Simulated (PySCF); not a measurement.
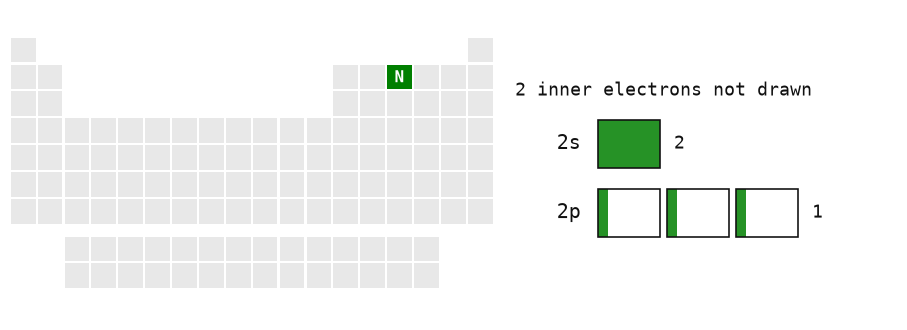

Left, the place of nitrogen in the periodic table; right, the outer shells of the nominal configuration: a box for each of the 2l + 1 orbitals, shaded by the share of the shell that is filled, with the electron count at the right.

## N²⁺: atomic calculation

N²⁺, configuration 1s2 2s2 2p1, multiplicity 2. Level asked for: unrestricted HF, def2-TZVP, non-relativistic, point nucleus (PySCF).

**The input**
```python
from pyscf import gto, scf, dft, mp, cc
import basis_set_exchange as bse
mol = gto.M(atom="N 0 0 0", charge=2, spin=1, symmetry="D2h",
            basis=gto.basis.parse(bse.get_basis("def2-TZVP", elements=["N"], fmt="nwchem", header=False)))
mf = scf.UHF(mol)
mf.irrep_nelec = {'Ag': (2, 2), 'B2u': (1, 0)}
mf.kernel()
```

The script is an equivalent of what the driver set up; the driver computed the properties (radii, ⟨L²⟩, response) afterwards. It also set what the script leaves out: max_cycle = 2, guess = sap. It held the occupations shell by shell, which the script's counts by irreducible representation don't always enforce.

Hardware: 1 thread of Arm Neoverse V1, 23 GiB of memory available, shared host.

Launched within a batch (the task file carries these settings):
```bash
OMP_NUM_THREADS=1 python <driver script> TASK.json OUT
```

**Output (extracts)**
```
damping factor = 0
level_shift factor = 0
DIIS = <class 'pyscf.scf.diis.CDIIS'>
diis_start_cycle = 1
diis_space = 10
diis_damp = 0
SCF conv_tol = 1e-09
SCF conv_tol_grad = None
number electrons alpha = 3  beta = 2
irrep_nelec {'Ag': (2, 2), 'B1g': (0, 0), 'B2g': (0, 0), 'B3g': (0, 0), 'Au': (0, 0), 'B1u': (0, 0), 'B2u': (1, 0), 'B3u': (0, 0)}
alpha HOMO (B2u) = -1.85112641287803  LUMO (B1u) = -1.85112641287804

WARN: HOMO -1.85112641287803 >= LUMO -1.85112641287804

cycle= 1 E= -52.803305622002  delta_E= -1.93  |g|= 0.221  |ddm|= 0.85
alpha HOMO (B2u) = -1.72762049849669  LUMO (B1u) = -1.0074321175811
  HOMO = -1.7276204985  LUMO = -1.00743211758  gap/eV = 19.59732
cycle= 2 E= -52.8181852240673  delta_E= -0.0149  |g|= 0.0302  |ddm|= 0.226
SCF not converged.
SCF energy = -52.8181852240673 after 2 cycles  <S^2> = 0.75228302  2S+1 = 2.0022817
```

**Outcome**

| quantity | value |
| --- | --- |
| outcome | not converged |
| total energy | −52.818185 hartree |
| kinetic energy | 52.851065 hartree |
| −E/T (1 by the virial theorem at the basis-set limit) | 0.9994 |
| ⟨S²⟩ | 0.752 |
| ⟨L²⟩ | 2.01 |
| SCF iterations | 2 |

**What went wrong**

The input is odd on purpose: too few SCF iterations. The run did not meet its convergence test in 2 iterations, so its last values are not results.

The PySCF run behind this lasted 0.07 s of wall time on one thread of Arm Neoverse V1. The machine was shared, so the time is rough. Work shared with other runs, such as the integrals, isn't counted.
